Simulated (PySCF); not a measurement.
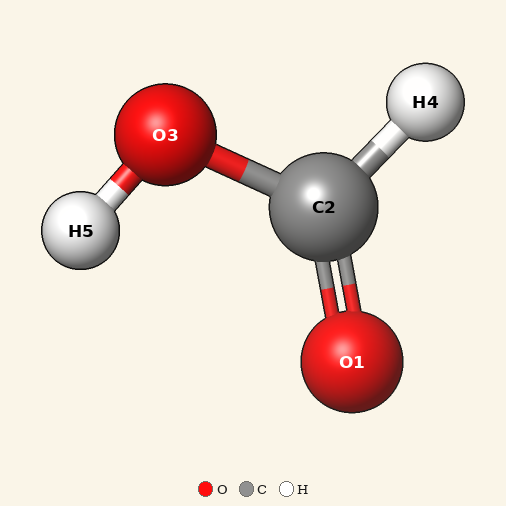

Computed geometry: PBE0-D3(BJ)/def2-SVP optimisation. No frequency run is at hand to confirm it as a minimum.

**Describe the coordination of atom 3.**

O3 has 2 neighbours (C2 at 1.33, H5 at 0.97 Å); the arrangement is bent.

**How are the neighbours of atom 2 arranged?**

C2 has 3 neighbours (O1 at 1.20, O3 at 1.33, H4 at 1.11 Å); the arrangement is trigonal planar.

The PBE0-D3(BJ)/def2-SVP geometry optimisation behind this (5 atoms in its input) took 3.1 s of wall time on one thread (processor not recorded).
